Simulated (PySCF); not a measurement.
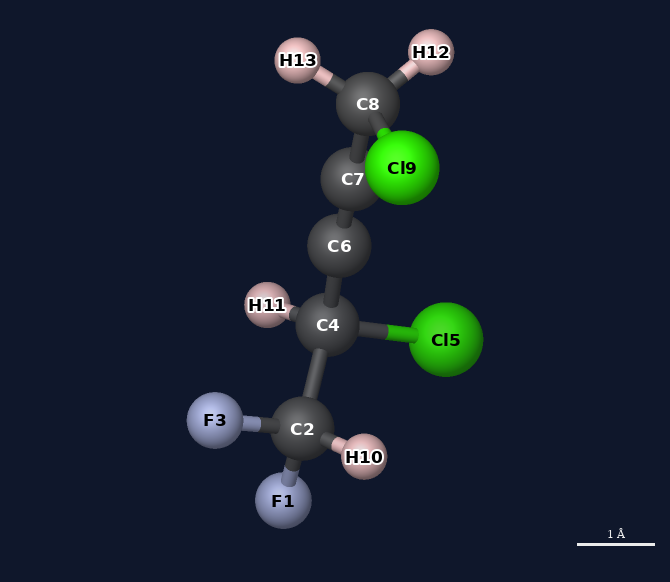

Numbered structure. The computed structure is the end point of a GFN2-xTB optimisation. No frequency run is at hand to confirm it as a minimum.

What are the angles F1–C2–C4, F1–C2–H10, C2–C4–Cl5, C2–C4–H11, F3–C2–C4, C4–C2–H10, C4–C6–C7, Cl5–C4–H11, C6–C4–H11, C6–C7–C8, C7–C8–Cl9, Cl9–C8–H12?

```json
{"angle": "F1–C2–C4", "degrees": "110.7"}
{"angle": "F1–C2–H10", "degrees": "108.6"}
{"angle": "C2–C4–Cl5", "degrees": "107.8"}
{"angle": "C2–C4–H11", "degrees": "109.4"}
{"angle": "F3–C2–C4", "degrees": "109.9"}
{"angle": "C4–C2–H10", "degrees": "112.8"}
{"angle": "C4–C6–C7", "degrees": "177.6"}
{"angle": "Cl5–C4–H11", "degrees": "107.4"}
{"angle": "C6–C4–H11", "degrees": "111.5"}
{"angle": "C6–C7–C8", "degrees": "176.7"}
{"angle": "C7–C8–Cl9", "degrees": "109.5"}
{"angle": "Cl9–C8–H12", "degrees": "107.1"}
```

The TDDFT wB97X-D/def2-SVPD run behind this (13 atoms in its input) needed 53 s of wall time on one thread (processor not recorded).
